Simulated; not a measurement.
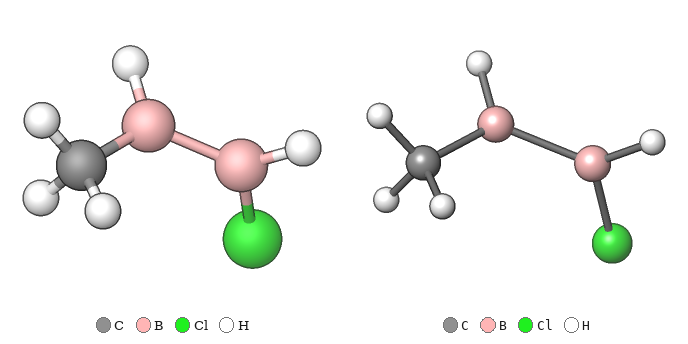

The same structure drawn twice, from different directions.

Computed geometry: PBE0-D4/def2-TZVP optimisation. No frequency run is at hand to confirm it as a minimum.

Question: Count the atoms of each element.

Answer: CH₅B₂Cl, 9 atoms: 1 carbon, 5 hydrogen, 2 boron and 1 chlorine.

Question: How many atoms are distinct by symmetry?

Answer: 9: 1 C, 1 B, 1 B, 1 Cl, 1 H, 1 H, 1 H, 1 H, 1 H.

Question: Which point group does it belong to?

Answer: C1.

Question: Count the bonded pairs by element.

Answer: 3 C–H, 2 B–H, 1 C–B, 1 B–B, 1 B–Cl. Sticks follow a distance rule.

More results for the same structure follow; atom numbers are the same in all pictures, views and colours differ.

### Shape

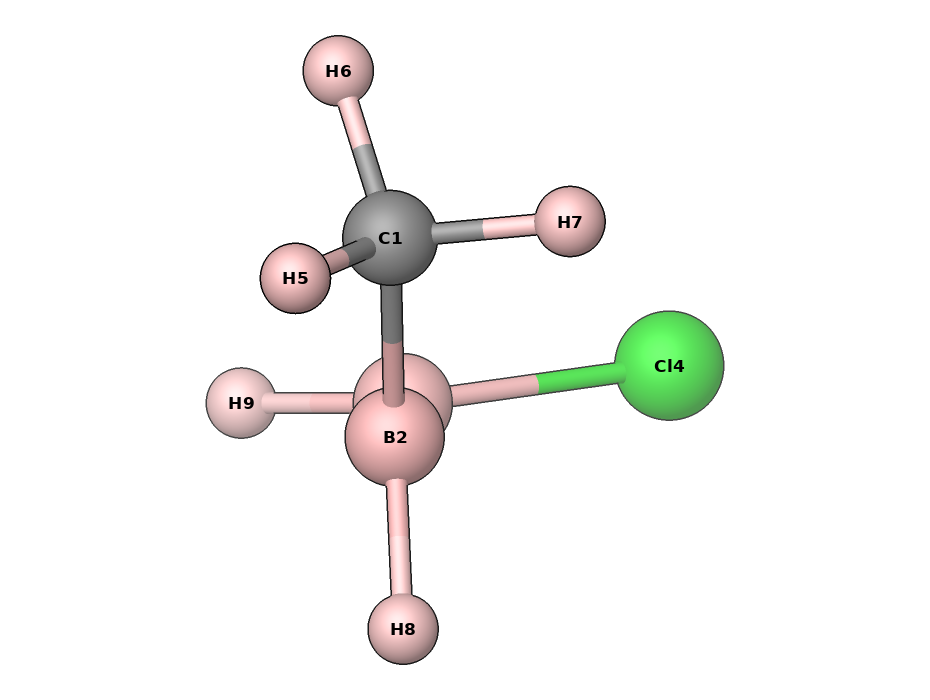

B3 lies behind B2. The molecule seen nearly along the B2–B3 bond, B2 in front. Distant atoms are faded towards the background colour. No frequency run is at hand to confirm it as a minimum.

Question: What is the torsion angle C1–B2–B3–Cl4? The sign is positive where the front bond must turn clockwise to cover the back bond.

Answer: 85°, about perpendicular.

### Charges

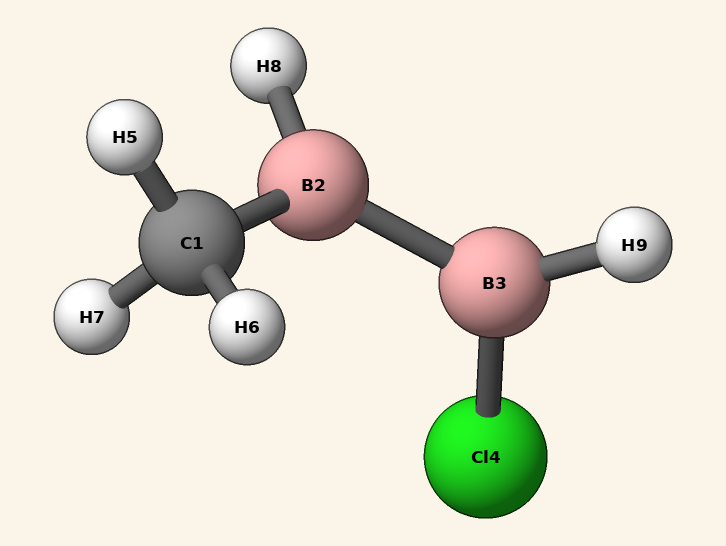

The questions are on Mulliken charges. No frequency run is at hand to confirm it as a minimum. Method: RKS PBE0-D4/def2-TZVP.

List the Mulliken charges.

| atom | value (e) |
| --- | --- |
| C1 | −0.43 |
| B2 | 0.01 |
| B3 | 0.05 |
| Cl4 | −0.13 |
| H5 | 0.14 |
| H6 | 0.14 |
| H7 | 0.15 |
| H8 | 0.03 |
| H9 | 0.03 |

### Electronic properties

No frequency run is at hand to confirm it as a minimum. Properties computed with RKS PBE-D4/def2-TZVPP.

Question: Estimate the dispersion correction.

Answer: −14.4 kJ/mol.

### Dipole moment

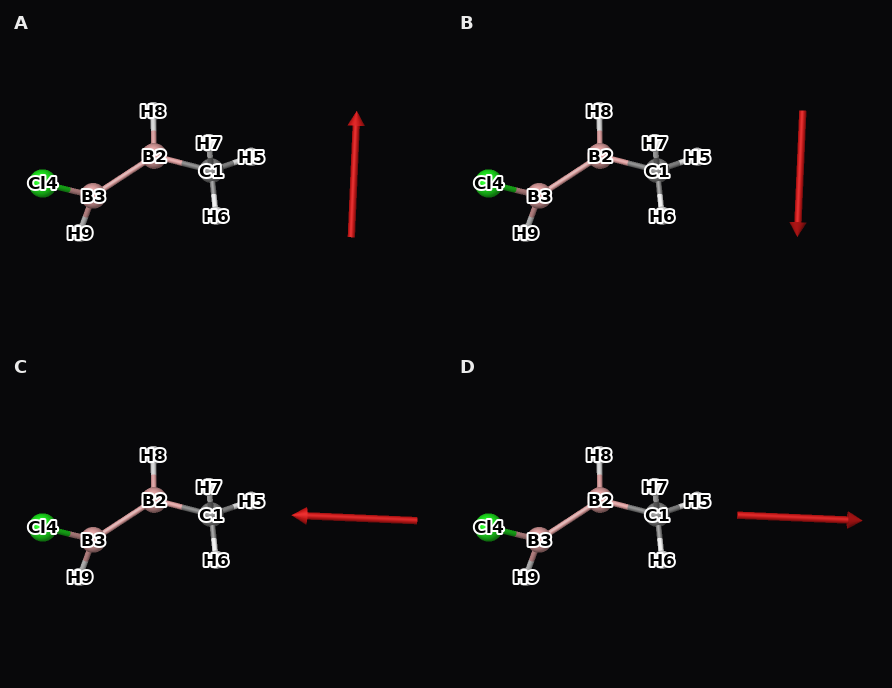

The same molecule four times, each with an arrow. No frequency run is at hand to confirm it as a minimum. Method: RKS PBE0-D4/def2-TZVP.

Question: Which arrow points along the dipole moment, from the negative to the positive end?

Answer: D. The dipole moment is 1.26 D; it points from the side of Cl4 to the side of H5 (the outermost atoms at the two ends).

Mulliken values depend strongly on the basis set and can even reverse the polarity of a bond.

Wall time of the runs with 9 atoms in the input: PBE-D4/def2-TZVPP, 2.2 s; PBE0-D4/def2-TZVP, 29 s. They ran on 2 threads of Arm Neoverse V1. Launch command: `dft run in.yaml --threads 2 --pin off --events-out ev --progress --plain --max-ram 4352MiB`. Each time covers all that its run computed. The hosts were shared, and the program was a development build.
